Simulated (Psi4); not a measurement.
**Single-point calculation of CHAlFO (charge +1)**

System: CHAlFO, charge +1.
Method: DCT/LANL2DZ, RHF (Psi4 1.11).

The run did not end well. The geometry comes from this level: GFN2-xTB.

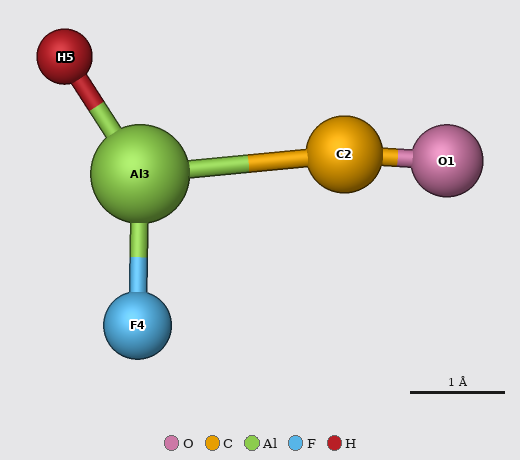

**Figure 1.** The input geometry (ball-and-stick view, seen on its broad side; atoms are numbered from 1 in the order of the input). Sticks mark near contacts.

**Input (chalfo.py)**
```python
import psi4

psi4.set_memory(1600000000)
psi4.set_num_threads(1)
psi4.set_output_file('output.dat', False)

with open('chalfo.xyz') as f:
    atoms = ''.join(f.readlines()[2:])
m = psi4.geometry('1 1\n' + atoms + '')

options = {'basis': 'LANL2DZ', 'scf_type': 'pk', 'dct_functional': 'dc-06'}
psi4.set_options(options)

result = psi4.energy("dct")
print(f'total energy {result:.8f} hartree = {result * 27.211386:.5f} eV')
```

**File chalfo.xyz**
```
5
CHAlFO
O      0.875470    -1.765280     1.316800
C      0.590070    -0.886690     0.714870
Al    -0.292060     0.719910    -0.510680
F     -1.742320     0.033220    -0.702740
H      0.568840     1.898850    -0.818240
```

Machine: 1 thread of INTEL XEON PLATINUM @ 2.30GHz (Emerald Rapids), 24 GiB of memory available, shared host.

Run as:
```bash
python chalfo.py
```

**Output**
```
Psi4 1.11 release

   => Loading Basis Set <=

    Name: LANL2DZ
    Role: ORBITAL
    Keyword: BASIS

    !!!  WARNING: ECP capability is in beta. Please check occupations closely.  !!!

         ---------------------------------------------------------
                                   SCF
                              RHF Reference
                        1 Threads,   1525 MiB Core
         ---------------------------------------------------------

  ==> Geometry <==

    Molecular point group: c1
    Full point group: C1

    Geometry (in Angstrom), charge = 1, multiplicity = 1:

       Center              X                  Y                   Z               Mass
    ------------   -----------------  -----------------  -----------------  -----------------
         O            1.133187202182    -1.539805695029     1.294314395973    15.994914619570
         C            0.847787202182    -0.661215695029     0.692384395973    12.000000000000
         AL          -0.034342797818     0.945384304971    -0.533165604027    26.981538530000
         F           -1.484602797818     0.258694304971    -0.725225604027    18.998403162730
         H            0.826557202182     2.124324304971    -0.840725604027     1.007825032230

  Running in c1 symmetry.

  Rotational constants: A =      0.53339  B =      0.10268  C =      0.08610 [cm^-1]
  Rotational constants: A =  15990.52638  B =   3078.18763  C =   2581.29360 [MHz]
  Nuclear repulsion =   64.753766563315750

  Charge       = 1
  Multiplicity = 1
  Electrons    = 26
  Nalpha       = 13
  Nbeta        = 13

  ==> Algorithm <==

  SCF Algorithm Type is PK.
  DIIS enabled.
  MOM disabled.
  Fractional occupation disabled.
  Guess Type is SAD.
  Energy threshold   = 1.00e-08
  Density threshold  = 1.00e-08
  Integral threshold = 1.00e-12

  ==> Primary Basis <==

  Basis Set: LANL2DZ
    Blend: LANL2DZ
    Number of shells: 21
    Number of basis functions: 37
    Number of Cartesian functions: 37
    Spherical Harmonics?: false
    Max angular momentum: 1

  Core potential: LANL2DZ
    Number of shells: 3
    Number of ECP primitives: 16
    Number of ECP core electrons: 10
    Max angular momentum: 2

  ==> Integral Setup <==

  Using in-core PK algorithm.
   Calculation information:
      Number of atoms:                   5
      Number of AO shells:              21
      Number of primitives:             55
      Number of atomic orbitals:        37
      Number of basis functions:        37

      Integral cutoff                 1.00e-12
      Number of threads:                 1

  Performing in-core PK
  Using 494912 doubles for integral storage.
  We computed 24397 shell quartets total.
  Whereas there are 26796 unique shell quartets.

  ==> DiskJK: Disk-Based J/K Matrices <==

    J tasked:                  Yes
    K tasked:                  Yes
    wK tasked:                  No
    Memory [MiB]:             1144
    Schwarz Cutoff:          1E-12

  Minimum eigenvalue in the overlap matrix is 2.8120404295E-02.
  Reciprocal condition number of the overlap matrix is 7.8379771594E-03.
    Using symmetric orthogonalization.

  ==> Pre-Iterations <==

  SCF Guess: Superposition of Atomic Densities via on-the-fly atomic UHF (no occupation information).

   -------------------------
    Irrep   Nso     Nmo
   -------------------------
     A         37      37
   -------------------------
    Total      37      37
   -------------------------

  ==> Iterations <==

                        Total Energy        Delta E     RMS |[F,P]|

   @RHF iter SAD:  -213.44829694301913   -2.13448e+02   0.00000e+00
   @RHF iter   1:  -214.28016456966969   -8.31868e-01   1.29064e-02 DIIS/ADIIS
   @RHF iter   2:  -214.33532125503910   -5.51567e-02   1.12670e-02 DIIS/ADIIS
   @RHF iter   3:  -214.39702571195483   -6.17045e-02   1.46493e-03 DIIS/ADIIS
   @RHF iter   4:  -214.39827702596762   -1.25131e-03   6.31857e-04 DIIS/ADIIS
   @RHF iter   5:  -214.39852802333488   -2.50997e-04   7.88952e-05 DIIS
   @RHF iter   6:  -214.39853627058443   -8.24725e-06   2.26144e-05 DIIS
   @RHF iter   7:  -214.39853722307802   -9.52494e-07   5.88319e-06 DIIS
   @RHF iter   8:  -214.39853731483686   -9.17588e-08   2.08310e-06 DIIS
   @RHF iter   9:  -214.39853733152353   -1.66867e-08   7.83231e-07 DIIS
   @RHF iter  10:  -214.39853733411195   -2.58842e-09   1.48592e-07 DIIS
   @RHF iter  11:  -214.39853733418215   -7.02016e-11   2.24254e-08 DIIS
   @RHF iter  12:  -214.39853733418317   -1.02318e-12   5.12284e-09 DIIS
  Energy and wave function converged.

  ==> Post-Iterations <==

    Orbital Energies [Eh]
    ---------------------

    Doubly Occupied:

       1A    -26.471514     2A    -20.965206     3A    -11.679033
       4A     -1.844241     5A     -1.774954     6A     -1.060694
       7A     -0.943834     8A     -0.914704     9A     -0.914450
      10A     -0.872610    11A     -0.841762    12A     -0.838974
      13A     -0.751170

    Virtual:

      14A     -0.202546    15A     -0.151228    16A     -0.108849
      17A     -0.091414    18A     -0.073342    19A      0.021064
      20A      0.050866    21A      0.111354    22A      0.219875
      23A      0.237440    24A      0.257260    25A      0.307558
      26A      0.574757    27A      0.625115    28A      0.720311
      29A      0.728478    30A      0.846050    31A      0.913033
      32A      0.922414    33A      1.019377    34A      1.085457
      35A      1.655572    36A      1.853801    37A      5.124643

    Final Occupation by Irrep:
              A
    DOCC [    13 ]
    NA   [    13 ]
    NB   [    13 ]

  @RHF Final Energy:  -214.39853733418317

   => Energetics <=

    Nuclear Repulsion Energy =             64.7537665633157502
    One-Electron Energy =                -418.5583152336694184
    Two-Electron Energy =                 139.4060113361704794
    Total Energy =                       -214.3985373341831746

Computation Completed

Properties will be evaluated at   0.000000,   0.000000,   0.000000 [a0]

Properties computed using the SCF density matrix

 Multipole Moments:

 ------------------------------------------------------------------------------------
     Multipole            Electronic (a.u.)      Nuclear  (a.u.)        Total (a.u.)
 ------------------------------------------------------------------------------------

 L = 1.  Multiply by 2.5417464519 to convert [e a0] to [Debye]
 Dipole X            :         -1.3563852            2.8616585            1.5052733
 Dipole Y            :         18.1060023          -17.0018920            1.1041104
 Dipole Z            :        -10.4917585           10.4720471           -0.0197113
 Magnitude           :                                                    1.8668947

 ------------------------------------------------------------------------------------

	total time  =          1 seconds =       0.02 minutes
 MINTS: Wrapper to libmints.

   Calculation information:
      Number of threads:                 1
      Number of atoms:                   5
      Number of AO shells:              21
      Number of SO shells:              21
      Number of primitives:             55
      Number of atomic orbitals:        37
      Number of basis functions:        37

      Number of irreps:                  1
      Integral cutoff                 1.00e-12
      Number of functions per irrep: [  37 ]

 OEINTS: Overlap, kinetic, potential, dipole, and quadrupole integrals
         stored in file 35.

      Computing two-electron integrals...done
      Computed 231412 non-zero two-electron integrals.
        Stored in file 33.

	***********************************************************************************
	*                             Density Cumulant Theory                             *
	***********************************************************************************

	Transforming two-electron integrals (transformation type: restricted)...
	Computing MP2 amplitude guess...

	*Total Hartree-Fock energy        = -214.398537334183175
	 Total MP2 correlation energy     =   -0.361241997966421
	*Total MP2 energy                 = -214.759779332149606

	DCT Functional:    		 DC-06
	DCT Type:          		 CONV
	Algorithm:          		 SIMULTANEOUS
	AO-Basis Integrals: 		 DISK

	*=================================================================================*
	* Cycle  RMS [F, Kappa]   RMS Lambda Error   delta E        Total Energy     DIIS *
	*---------------------------------------------------------------------------------*
	* 1        6.784e-04         4.650e-04      5.959e-02   -214.700189714931810  S   *
	* 2        7.842e-04         4.722e-04     -8.519e-02   -214.785382609516404  S   *
	* 3        8.057e-04         9.989e-04      2.140e-02   -214.763986650461788  S   *
	* 4        7.293e-04         6.323e-04      2.391e-02   -214.740078961768631  S/E *
	* 5        2.791e-04         1.413e-03     -6.094e-02   -214.801019365436531      *
	* 6        1.403e-04         3.985e-04      8.017e-02   -214.720850703623199  S/E *
	* 7        1.175e-04         1.016e-03     -9.308e-02   -214.813933928235912      *
	* 8        1.919e-04         2.629e-04      8.281e-02   -214.731119717617133  S/E *
	* 9        2.605e-04         8.310e-04     -8.448e-02   -214.815601543068169  S/E *
	* 10       2.268e-04         5.600e-04      1.373e-02   -214.801866955617328  S/E *
	* 11       1.824e-04         5.069e-04      7.009e-03   -214.794857876113127  S/E *
	* 12       2.220e-04         5.571e-04     -8.308e-03   -214.803165725208089  S/E *
	* 13       2.449e-04         5.888e-04     -5.330e-03   -214.808495730745506  S/E *
	* 14       2.350e-04         6.116e-04     -6.404e-03   -214.814899594918700  S/E *
	* 15       2.391e-04         5.149e-04      1.010e-02   -214.804796349677247  S/E *
	* 16       3.675e-05         3.099e-04      2.742e-02   -214.777378729173051  S/E *
	* 17       9.649e-05         5.451e-04     -2.985e-02   -214.807232908347203  S/E *
	* 18       9.052e-05         2.455e-04      9.063e-02   -214.716599624450708  S/E *
	* 19       9.204e-05         2.074e-04     -5.935e-04   -214.717193095616125  S/E *
	* 20       8.836e-05         4.925e-04     -3.850e-02   -214.755696820747829  S/E *
	* 21       6.089e-05         3.854e-04      6.831e-03   -214.748866273306476  S/E *
	* 22       3.951e-05         2.697e-04      1.229e-02   -214.736580746924801  S/E *
	* 23       6.863e-05         1.360e-04     -6.912e-03   -214.743492452737371  S/E *
	* 24       2.116e-05         3.510e-04     -1.054e-02   -214.754028640225954  S/E *
	* 25       4.687e-05         1.035e-04     -1.747e-03   -214.755775550641289  S/E *
	* 26       4.401e-06         9.732e-05      1.774e-03   -214.754001968286047  S/E *
	* 27       1.912e-06         1.032e-04     -3.240e-04   -214.754325966758756  S/E *
	* 28       2.075e-06         9.283e-05      8.605e-05   -214.754239912586087  S/E *
	* 29       3.500e-06         4.500e-05      1.300e-03   -214.752939831497429  S/E *
	* 30       1.023e-06         1.783e-05     -3.529e-04   -214.753292734599341  S/E *
	* 31       1.465e-06         7.353e-06      1.060e-05   -214.753282135129894  S/E *
	* 32       1.026e-06         1.083e-05      4.711e-06   -214.753277424364313  S/E *
	* 33       3.147e-07         9.922e-06     -2.722e-05   -214.753304646744795  S/E *
	* 34       3.924e-07         5.247e-06     -1.428e-05   -214.753318922715181  S/E *
	* 35       1.538e-07         6.446e-06      6.331e-06   -214.753312591255110  S/E *
	* 36       4.101e-07         7.566e-07      2.233e-05   -214.753290258907668  S/E *
	* 37       1.706e-07         2.328e-07      3.073e-06   -214.753287185915070  S/E *
	* 38       1.494e-07         1.573e-06     -1.356e-06   -214.753288542107271  S/E *
	* 39       3.143e-08         3.769e-08      3.413e-06   -214.753285129426786  S/E *
	* 40       1.107e-08         4.239e-07      4.449e-07   -214.753284684497686  S/E *
	*=================================================================================*
```

**Standard output**
```
Traceback (most recent call last):
  [frames left out]
RuntimeError: could not converge DCT.  desired 1e-10 but got 4.23912e-07
value for DCT iterations iterations exceeded.
allowed: 40 actual: 40
```

**What the run reported**

```csv
quantity,value
outcome,not converged
wall time,7.8 s
peak memory,0.23 GiB
```

The run did not converge: “RuntimeError: could not converge DCT. desired 1e-10 but got 4.23912e-07” Its last values are not results.
